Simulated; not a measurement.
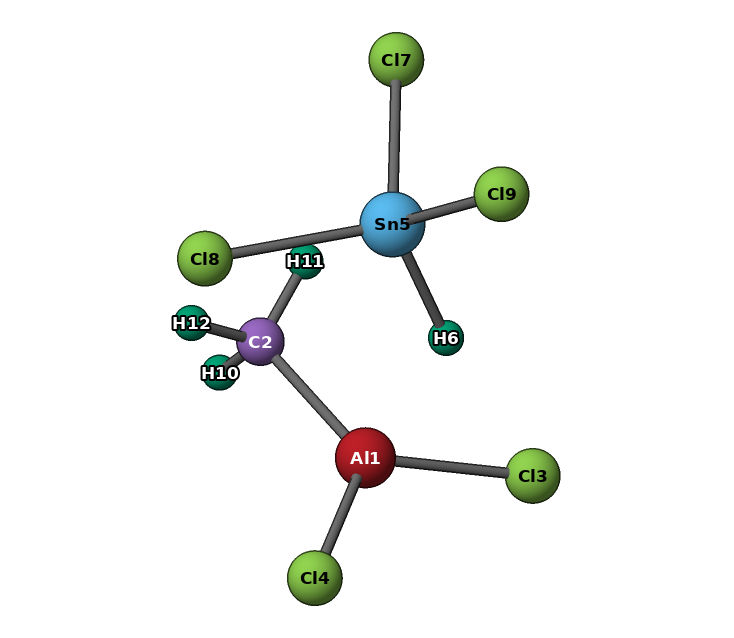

The questions are on Mulliken charges. Computed geometry: PBE0-D4/def2-TZVP optimisation. Method: RKS PBE0-D4/def2-TZVP, core potentials on Sn.

Give the Mulliken charges atom by atom.

```json
{"atom": "Al1", "value (e)": "0.54"}
{"atom": "C2", "value (e)": "−0.62"}
{"atom": "Cl3", "value (e)": "−0.24"}
{"atom": "Cl4", "value (e)": "−0.24"}
{"atom": "Sn5", "value (e)": "0.96"}
{"atom": "H6", "value (e)": "0.00"}
{"atom": "Cl7", "value (e)": "−0.30"}
{"atom": "Cl8", "value (e)": "−0.30"}
{"atom": "Cl9", "value (e)": "−0.29"}
{"atom": "H10", "value (e)": "0.16"}
{"atom": "H11", "value (e)": "0.16"}
{"atom": "H12", "value (e)": "0.16"}
```

Mulliken values depend strongly on the basis set and can even reverse the polarity of a bond.

Timing: the PBE0-D4/def2-TZVP run behind this (12 atoms in its input) took 64 s on one NVIDIA H100 GPU, with 4 threads of AMD EPYC 7R13. The host and GPU were shared, so the time is rough. The program was a development build.
